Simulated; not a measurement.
## LiTa$_{16}$: molecular dynamics (part 1 of 4)

LiTa$_{16}$ (defect cell, 17 atoms in the cell), computed with DFT PBE-D3(BJ), scalar-relativistic, plane waves, PAW, no spin polarisation.

It belongs to a series of runs on one base structure; here: dynamics from the start. Figures and captions count atoms from 1; the log counts them from 0 in places.

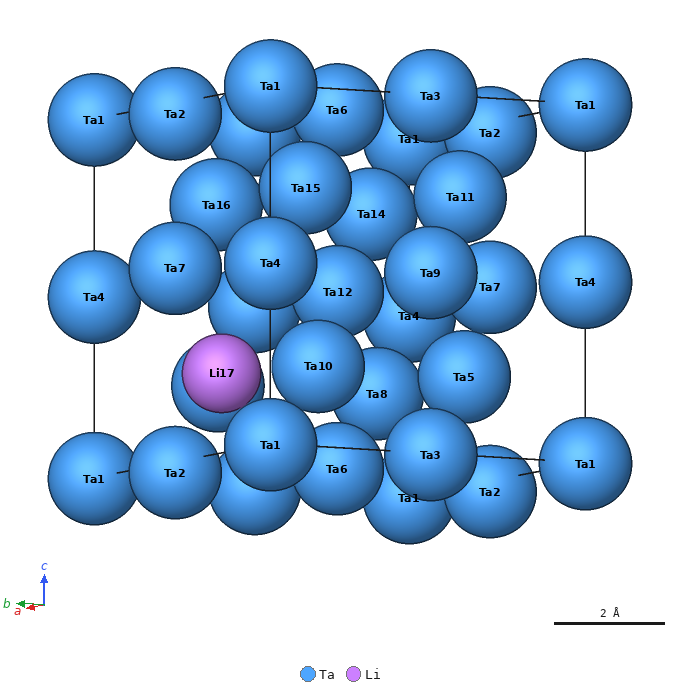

*The structure as given in the input (spheres-only view of the cell of the calculation, seen at an oblique angle; atoms are numbered from 1 in the order of the input).*

### Results in brief

- outcome: finished
- mean temperature over the second half: 1080 K
- trajectory: 230 steps, 230 fs
- ensemble: nvt_nose_hoover
- temperature in the input: 1500.0 K
- time step: 1 fs
- electrons treated: 211
- potential energy (free energy of the electrons) (last step): −159127.0870 eV
- Fermi energy (last step): 18.886 eV
- largest force (length of the vector) (last step): 3.690 eV/Å
- hardware: 2 threads of Arm Neoverse V1, 24 GiB of memory available, shared host
- wall time: 21 min (CPU time 42 min)
- peak memory: 0.93 GiB

### Notes

The input asks for low accuracy. Spin–orbit coupling is left out, which matters for Ta. So short a trajectory is not equilibrated.

### The input
```yaml
accuracy: low
crystal:
  lattice:
    - [6.62, 0.0, 0.0]
    - [0.0, 6.62, 0.0]
    - [0.0, 0.0, 6.62]
  atoms:
    - { symbol: Ta, position: [0.0001463, -0.00091048, -0.00317274] }
    - { symbol: Ta, position: [0.50013229, 0.02234837, -0.03485441] }
    - { symbol: Ta, position: [0.00018488, 0.49014816, -0.00377852] }
    - { symbol: Ta, position: [0.00014642, -0.00093124, 0.50292181] }
    - { symbol: Ta, position: [0.2535277, 0.24230299, 0.24986989] }
    - { symbol: Ta, position: [0.50015681, 0.50750979, 0.00321373] }
    - { symbol: Ta, position: [0.5001328, 0.02223453, 0.53449451] }
    - { symbol: Ta, position: [0.74680967, 0.24231428, 0.24987001] }
    - { symbol: Ta, position: [0.00018572, 0.49014208, 0.50353422] }
    - { symbol: Ta, position: [0.2155782, 0.72757176, 0.24989031] }
    - { symbol: Ta, position: [0.24648576, 0.25968022, 0.74984597] }
    - { symbol: Ta, position: [0.50015693, 0.50751912, 0.49650663] }
    - { symbol: Ta, position: [0.78485288, 0.72743957, 0.24989076] }
    - { symbol: Ta, position: [0.75381033, 0.25967287, 0.74984675] }
    - { symbol: Ta, position: [0.24708678, 0.75075055, 0.74987956] }
    - { symbol: Ta, position: [0.75321734, 0.75072662, 0.74987965] }
    - { symbol: Li, position: [0.50032478, 0.87497851, 0.24972588] }
basis:
  ecutwfc: 420.0
kpoints:
  mp_grid: { grid: [2, 2, 2] }
hamiltonian:
  xc: pbe
  dispersion: d3bj
scf:
  occupations: { method: fermi_dirac, width: 0.15 }
  lower_state_search: "off"
md:
  timestep: 1
  n_steps: 230
  ensemble: nvt_nose_hoover
  temperature: 1500.0
  initial_velocities: maxwell_boltzmann
  seed: 753236
  nose_hoover: { tau: 100.0, chain_length: 3 }
```

Launch command:
```bash
dft run input.yaml --threads 2 --pin off --max-ram 5120MiB --backend cpu --events-out ev --progress --plain --runs-dir out
```

### Output
```
Warning: md: disabling space-group detection — thermal motion breaks the input geometry's symmetry, so no spatial operation reduces the k-mesh or symmetrises the density; time reversal is kept, so that k and −k are solved as one point where they differ and the mesh holds both, and exact exchange and, on two spinor components, a DFT+U term hold to it where the run has them: on two components no moment then forms, and a state that bears one, which a typed moment (crystal.atoms[].spin; refused beside efield: under a hybrid functional) reaches, can lie lower, under hf by electronvolts; crystal.symmetry.detect: false (a key that needs symmetry detection or time reversal refuses this as the deck is read) with time_reversal: false beside it drops time reversal too
band count auto-derived: 130 (N_el = 211.0; filled up to band 106; 127 by the electrons, moments and atoms)
Engine: dft, aarch64-unknown-linux-gnu
Pseudopotentials: kind: paw
Pseudopotential: Ta, paw, valence charge 13, recommended cutoff 420 eV (normal), Ta.paw
Pseudopotential: Li, paw, valence charge 3, recommended cutoff 420 eV (normal), Li.paw
Functional definition: PBE
  parameter kappa = 0.804
  parameter beta = 0.06672455060314922
  exchange = pbe_x(kappa = kappa, mu = beta*pi^2/3)
  correlation = pbe_c(beta = beta)
Crystal: 17 atoms, lattice volume = 290.118 Å³
Basis set: ecut = 420 eV, 5695 PW (Γ), exchange–correlation on 90×90×90 points (8 copies of the dense FFT grid, shifted against one another)
Bands: 130, of which v1, the nominal top of the filled ones, is band 106 counted from 1 (105 counted from 0)
Symmetry: 1 space group operations
k-points: 8
Non-local potential: Ta, projectors of the file, l = 0: 3, l = 1: 2, l = 2: 2, l = 3: 1
Non-local potential: Li, projectors of the file, l = 0: 3, l = 1: 2, l = 2: 1
PAW form: soft (Blöchl's): semilocal exchange-correlation on the pseudo side does not see the compensation charge
PAW one-centre angular grid: Ta, 590 points (default); XC on 64 Gauss nodes
PAW one-centre angular grid: Li, 110 points (default); XC on 64 Gauss nodes
Initial density: superposition of atomic densities (neutral atoms: chi_scale 0, normalization atom), corrected by the library's trained network
Initial wavefunctions: pseudopotential atomic-orbital guess
Functional: x = pbe(κ = 0.804, μ = 0.2195149727645171), c = pbe(β = 0.06672455060314922)
SCF iter   1: F=—  HF=-159129.183196 eV  |F-HF|=—  |Δ(HF+E_count)|=         —  Δρ=5.79e-3  dr2=3.72e-1  ethr=1.77e-3  ⟨swp⟩=6.5  Hψ=4407  notcnv=0
preconditioner: auto → Kerker (q_TF=auto, 2.587 Å⁻¹)  [metal: Δε(μ)=0.090 eV  Ē_g=4.486 eV  σ=0.150 eV  W_gap=0.15  n_scr=80 (ndim 8)  ℏωp=19.6 eV  f_vac=0.000  D(μ)=10.51/eV (n_scr^D=80)]
SCF iter   2: F=—  HF=-159129.148709 eV  |F-HF|=—  |Δ(HF+E_count)|=   3.45e-2  Δρ=2.80e-3  dr2=5.42e-2  ethr=1.76e-4  ⟨swp⟩=1.2  Hψ=1202  notcnv=0
SCF iter   3: F=—  HF=-159129.141059 eV  |F-HF|=—  |Δ(HF+E_count)|=   7.65e-3  Δρ=9.54e-4  dr2=7.08e-3  ethr=2.57e-5  ⟨swp⟩=2.0  Hψ=1172  notcnv=0
SCF iter   4: F=—  HF=-159129.139914 eV  |F-HF|=—  |Δ(HF+E_count)|=   1.15e-3  Δρ=2.00e-4  dr2=1.40e-4  ethr=3.36e-6  ⟨swp⟩=2.0  Hψ=1355  notcnv=0
SCF iter   5: F=—  HF=-159129.139871 eV  |F-HF|=—  |Δ(HF+E_count)|=   4.31e-5  Δρ=4.95e-5  dr2=1.61e-5  ethr=6.65e-8  ⟨swp⟩=2.0  Hψ=1807  notcnv=0
SCF iter   6: F=—  HF=-159129.139731 eV  |F-HF|=—  |Δ(HF+E_count)|=   1.39e-4  Δρ=1.53e-5  dr2=1.39e-6  ethr=7.64e-9  ⟨swp⟩=2.0  Hψ=1346  notcnv=0
SCF iter   7: F=—  HF=-159129.139731 eV  |F-HF|=—  |Δ(HF+E_count)|=   1.14e-7  Δρ=3.08e-6  dr2=4.79e-8  ethr=6.57e-10  ⟨swp⟩=2.0  Hψ=1369  notcnv=0
SCF iter   8: F=-159129.139731 eV  HF=-159129.139731 eV  |F-HF|=1.32e-8  |Δ(HF+E_count)|=   3.55e-9  Δρ=1.28e-6  dr2=1.45e-8  ethr=8.06e-12  ⟨swp⟩=4.0  Hψ=3140  notcnv=0
SCF 1 converged in 8 iterations: F = -159129.139731 eV  dr2 = 1.45e-8
  greatest PAW one-centre occupation: 1.001 electrons in one spin orbital (limit 2), on the Li atom at site 16 (counted from 0), in its partial waves of l = 0
md step     0: t =     0.00 fs  T =  1500.0 K  F+E_penalty+E_count = -159129.13973134 eV  E_kin = 3.102240 eV  conserved = -159126.03749137 eV  (8 SCF iters)
Initial density: handed on by an earlier stage of this run
Initial wavefunctions: those handed on with the density
iter 1 solved again at ethr=5.51e-6 eV; its pass at ethr=3.10e-3 eV (dr2=1.16e-2 eV) is discarded
SCF iter   1: F=—  HF=-159129.137214 eV  |F-HF|=—  |Δ(HF+E_count)|=         —  Δρ=9.47e-4  dr2=1.21e-2  ethr=5.51e-6  ⟨swp⟩=1.1  Hψ=4481  notcnv=0
preconditioner: auto → Kerker (q_TF=auto, 2.587 Å⁻¹)  [metal: Δε(μ)=0.087 eV  Ē_g=4.483 eV  σ=0.150 eV  W_gap=0.14  n_scr=80 (ndim 8)  ℏωp=19.6 eV  f_vac=0.000  D(μ)=10.70/eV (n_scr^D=80)]
SCF iter   2: F=—  HF=-159129.136087 eV  |F-HF|=—  |Δ(HF+E_count)|=   1.13e-3  Δρ=4.05e-4  dr2=1.37e-3  ethr=5.51e-6  ⟨swp⟩=1.6  Hψ=1046  notcnv=0
SCF iter   3: F=—  HF=-159129.135866 eV  |F-HF|=—  |Δ(HF+E_count)|=   2.21e-4  Δρ=1.64e-4  dr2=2.08e-4  ethr=6.49e-7  ⟨swp⟩=1.6  Hψ=1052  notcnv=0
SCF iter   4: F=—  HF=-159129.135827 eV  |F-HF|=—  |Δ(HF+E_count)|=   3.88e-5  Δρ=3.70e-5  dr2=8.06e-6  ethr=9.86e-8  ⟨swp⟩=2.0  Hψ=1366  notcnv=0
SCF iter   5: F=—  HF=-159129.135682 eV  |F-HF|=—  |Δ(HF+E_count)|=   1.45e-4  Δρ=1.25e-5  dr2=5.17e-7  ethr=3.82e-9  ⟨swp⟩=2.0  Hψ=1400  notcnv=0
SCF iter   6: F=—  HF=-159129.135682 eV  |F-HF|=—  |Δ(HF+E_count)|=   8.65e-8  Δρ=3.69e-6  dr2=1.57e-7  ethr=2.45e-10  ⟨swp⟩=2.0  Hψ=1407  notcnv=0
SCF iter   7: F=-159129.135682 eV  HF=-159129.135682 eV  |F-HF|=7.45e-9  |Δ(HF+E_count)|=   1.52e-8  Δρ=1.03e-6  dr2=8.57e-9  ethr=8.06e-12  ⟨swp⟩=3.0  Hψ=3503  notcnv=0
SCF 2 converged in 7 iterations: F = -159129.135682 eV  dr2 = 8.57e-9
md step     1: t =     1.00 fs  T =  1498.0 K  F+E_penalty+E_count = -159129.13568204 eV  E_kin = 3.098192 eV  conserved = -159126.03749053 eV  (7 SCF iters)
[... from here on the SCF iterations and repeated set-up lines of each step are left out, up to the last step ...]
SCF 3 converged in 7 iterations: F = -159129.123572 eV  dr2 = 8.47e-9
md step     2: t =     2.00 fs  T =  1492.2 K  F+E_penalty+E_count = -159129.12357168 eV  E_kin = 3.086094 eV  conserved = -159126.03747853 eV  (7 SCF iters)
md step     3: t =     3.00 fs  T =  1482.5 K  F+E_penalty+E_count = -159129.10359339 eV  E_kin = 3.066143 eV  conserved = -159126.03745619 eV  (7 SCF iters)
md step     4: t =     4.00 fs  T =  1469.3 K  F+E_penalty+E_count = -159129.07610797 eV  E_kin = 3.038701 eV  conserved = -159126.03742398 eV  (7 SCF iters)
md step     5: t =     5.00 fs  T =  1452.6 K  F+E_penalty+E_count = -159129.04163598 eV  E_kin = 3.004295 eV  conserved = -159126.03738280 eV  (3 SCF iters)
md step     6: t =     6.00 fs  T =  1433.0 K  F+E_penalty+E_count = -159129.00084248 eV  E_kin = 2.963592 eV  conserved = -159126.03733461 eV  (3 SCF iters)
md step     7: t =     7.00 fs  T =  1410.6 K  F+E_penalty+E_count = -159128.95451400 eV  E_kin = 2.917387 eV  conserved = -159126.03728061 eV  (2 SCF iters)
md step     8: t =     8.00 fs  T =  1386.0 K  F+E_penalty+E_count = -159128.90352806 eV  E_kin = 2.866560 eV  conserved = -159126.03722304 eV  (2 SCF iters)
md step     9: t =     9.00 fs  T =  1359.7 K  F+E_penalty+E_count = -159128.84881676 eV  E_kin = 2.812051 eV  conserved = -159126.03716482 eV  (2 SCF iters)
md step    10: t =    10.00 fs  T =  1332.0 K  F+E_penalty+E_count = -159128.79132522 eV  E_kin = 2.754809 eV  conserved = -159126.03710782 eV  (7 SCF iters)
md step    11: t =    11.00 fs  T =  1303.5 K  F+E_penalty+E_count = -159128.73196812 eV  E_kin = 2.695756 eV  conserved = -159126.03705468 eV  (3 SCF iters)
md step    12: t =    12.00 fs  T =  1274.4 K  F+E_penalty+E_count = -159128.67158698 eV  E_kin = 2.635735 eV  conserved = -159126.03700885 eV  (3 SCF iters)
md step    13: t =    13.00 fs  T =  1245.3 K  F+E_penalty+E_count = -159128.61091145 eV  E_kin = 2.575482 eV  conserved = -159126.03697272 eV  (2 SCF iters)
md step    14: t =    14.00 fs  T =  1216.3 K  F+E_penalty+E_count = -159128.55052734 eV  E_kin = 2.515589 eV  conserved = -159126.03694690 eV  (2 SCF iters)
md step    15: t =    15.00 fs  T =  1187.8 K  F+E_penalty+E_count = -159128.49085478 eV  E_kin = 2.456480 eV  conserved = -159126.03693165 eV  (2 SCF iters)
md step    16: t =    16.00 fs  T =  1159.7 K  F+E_penalty+E_count = -159128.43213821 eV  E_kin = 2.398405 eV  conserved = -159126.03692709 eV  (3 SCF iters)
md step    17: t =    17.00 fs  T =  1132.1 K  F+E_penalty+E_count = -159128.37444861 eV  E_kin = 2.341441 eV  conserved = -159126.03693248 eV  (3 SCF iters)
md step    18: t =    18.00 fs  T =  1105.1 K  F+E_penalty+E_count = -159128.31769719 eV  E_kin = 2.285504 eV  conserved = -159126.03694632 eV  (2 SCF iters)
md step    19: t =    19.00 fs  T =  1078.4 K  F+E_penalty+E_count = -159128.26165898 eV  E_kin = 2.230374 eV  conserved = -159126.03696676 eV  (2 SCF iters)
md step    20: t =    20.00 fs  T =  1052.0 K  F+E_penalty+E_count = -159128.20600337 eV  E_kin = 2.175726 eV  conserved = -159126.03699115 eV  (6 SCF iters)
md step    21: t =    21.00 fs  T =  1025.6 K  F+E_penalty+E_count = -159128.15032864 eV  E_kin = 2.121161 eV  conserved = -159126.03701753 eV  (3 SCF iters)
md step    22: t =    22.00 fs  T =   999.1 K  F+E_penalty+E_count = -159128.09419670 eV  E_kin = 2.066245 eV  conserved = -159126.03704427 eV  (3 SCF iters)
md step    23: t =    23.00 fs  T =   972.1 K  F+E_penalty+E_count = -159128.03716614 eV  E_kin = 2.010539 eV  conserved = -159126.03706935 eV  (3 SCF iters)
md step    24: t =    24.00 fs  T =   944.6 K  F+E_penalty+E_count = -159127.97882066 eV  E_kin = 1.953625 eV  conserved = -159126.03709117 eV  (2 SCF iters)
md step    25: t =    25.00 fs  T =   916.3 K  F+E_penalty+E_count = -159127.91879186 eV  E_kin = 1.895137 eV  conserved = -159126.03710869 eV  (3 SCF iters)
md step    26: t =    26.00 fs  T =   887.1 K  F+E_penalty+E_count = -159127.85677601 eV  E_kin = 1.834767 eV  conserved = -159126.03712156 eV  (2 SCF iters)
md step    27: t =    27.00 fs  T =   856.9 K  F+E_penalty+E_count = -159127.79254525 eV  E_kin = 1.772284 eV  conserved = -159126.03712960 eV  (3 SCF iters)
md step    28: t =    28.00 fs  T =   825.6 K  F+E_penalty+E_count = -159127.72595412 eV  E_kin = 1.707538 eV  conserved = -159126.03713241 eV  (2 SCF iters)
md step    29: t =    29.00 fs  T =   793.2 K  F+E_penalty+E_count = -159127.65694306 eV  E_kin = 1.640464 eV  conserved = -159126.03712957 eV  (2 SCF iters)
md step    30: t =    30.00 fs  T =   759.7 K  F+E_penalty+E_count = -159127.58554013 eV  E_kin = 1.571081 eV  conserved = -159126.03712097 eV  (7 SCF iters)
md step    31: t =    31.00 fs  T =   725.0 K  F+E_penalty+E_count = -159127.51186228 eV  E_kin = 1.499498 eV  conserved = -159126.03710664 eV  (3 SCF iters)
md step    32: t =    32.00 fs  T =   689.5 K  F+E_penalty+E_count = -159127.43611654 eV  E_kin = 1.425912 eV  conserved = -159126.03708702 eV  (3 SCF iters)
md step    33: t =    33.00 fs  T =   653.0 K  F+E_penalty+E_count = -159127.35860149 eV  E_kin = 1.350609 eV  conserved = -159126.03706195 eV  (3 SCF iters)
md step    34: t =    34.00 fs  T =   616.0 K  F+E_penalty+E_count = -159127.27970790 eV  E_kin = 1.273969 eV  conserved = -159126.03703095 eV  (2 SCF iters)
md step    35: t =    35.00 fs  T =   578.5 K  F+E_penalty+E_count = -159127.19991785 eV  E_kin = 1.196461 eV  conserved = -159126.03699436 eV  (3 SCF iters)
md step    36: t =    36.00 fs  T =   540.9 K  F+E_penalty+E_count = -159127.11980073 eV  E_kin = 1.118638 eV  conserved = -159126.03695296 eV  (2 SCF iters)
md step    37: t =    37.00 fs  T =   503.4 K  F+E_penalty+E_count = -159127.04000519 eV  E_kin = 1.041136 eV  conserved = -159126.03690761 eV  (3 SCF iters)
md step    38: t =    38.00 fs  T =   466.4 K  F+E_penalty+E_count = -159126.96124611 eV  E_kin = 0.964653 eV  conserved = -159126.03685903 eV  (2 SCF iters)
md step    39: t =    39.00 fs  T =   430.3 K  F+E_penalty+E_count = -159126.88428622 eV  E_kin = 0.889939 eV  conserved = -159126.03680880 eV  (3 SCF iters)
md step    40: t =    40.00 fs  T =   395.4 K  F+E_penalty+E_count = -159126.80991314 eV  E_kin = 0.817766 eV  conserved = -159126.03675870 eV  (7 SCF iters)
md step    41: t =    41.00 fs  T =   362.1 K  F+E_penalty+E_count = -159126.73891249 eV  E_kin = 0.748909 eV  conserved = -159126.03671042 eV  (3 SCF iters)
md step    42: t =    42.00 fs  T =   330.8 K  F+E_penalty+E_count = -159126.67203902 eV  E_kin = 0.684113 eV  conserved = -159126.03666625 eV  (3 SCF iters)
md step    43: t =    43.00 fs  T =   301.7 K  F+E_penalty+E_count = -159126.60998761 eV  E_kin = 0.624064 eV  conserved = -159126.03662808 eV  (2 SCF iters)
md step    44: t =    44.00 fs  T =   275.3 K  F+E_penalty+E_count = -159126.55336591 eV  E_kin = 0.569368 eV  conserved = -159126.03659715 eV  (2 SCF iters)
md step    45: t =    45.00 fs  T =   251.7 K  F+E_penalty+E_count = -159126.50267090 eV  E_kin = 0.520521 eV  conserved = -159126.03657423 eV  (3 SCF iters)
md step    46: t =    46.00 fs  T =   231.1 K  F+E_penalty+E_count = -159126.45827083 eV  E_kin = 0.477897 eV  conserved = -159126.03655993 eV  (2 SCF iters)
md step    47: t =    47.00 fs  T =   213.6 K  F+E_penalty+E_count = -159126.42039384 eV  E_kin = 0.441732 eV  conserved = -159126.03655486 eV  (2 SCF iters)
md step    48: t =    48.00 fs  T =   199.3 K  F+E_penalty+E_count = -159126.38912326 eV  E_kin = 0.412120 eV  conserved = -159126.03655895 eV  (3 SCF iters)
md step    49: t =    49.00 fs  T =   188.1 K  F+E_penalty+E_count = -159126.36439984 eV  E_kin = 0.389021 eV  conserved = -159126.03657150 eV  (2 SCF iters)
md step    50: t =    50.00 fs  T =   180.0 K  F+E_penalty+E_count = -159126.34602973 eV  E_kin = 0.372257 eV  conserved = -159126.03659152 eV  (6 SCF iters)
md step    51: t =    51.00 fs  T =   174.8 K  F+E_penalty+E_count = -159126.33369750 eV  E_kin = 0.361536 eV  conserved = -159126.03661823 eV  (3 SCF iters)
md step    52: t =    52.00 fs  T =   172.4 K  F+E_penalty+E_count = -159126.32698308 eV  E_kin = 0.356461 eV  conserved = -159126.03665041 eV  (3 SCF iters)
md step    53: t =    53.00 fs  T =   172.4 K  F+E_penalty+E_count = -159126.32538106 eV  E_kin = 0.356551 eV  conserved = -159126.03668667 eV  (3 SCF iters)
md step    54: t =    54.00 fs  T =   174.7 K  F+E_penalty+E_count = -159126.32832110 eV  E_kin = 0.361261 eV  conserved = -159126.03672563 eV  (2 SCF iters)
md step    55: t =    55.00 fs  T =   178.9 K  F+E_penalty+E_count = -159126.33518915 eV  E_kin = 0.370001 eV  conserved = -159126.03676580 eV  (3 SCF iters)
```
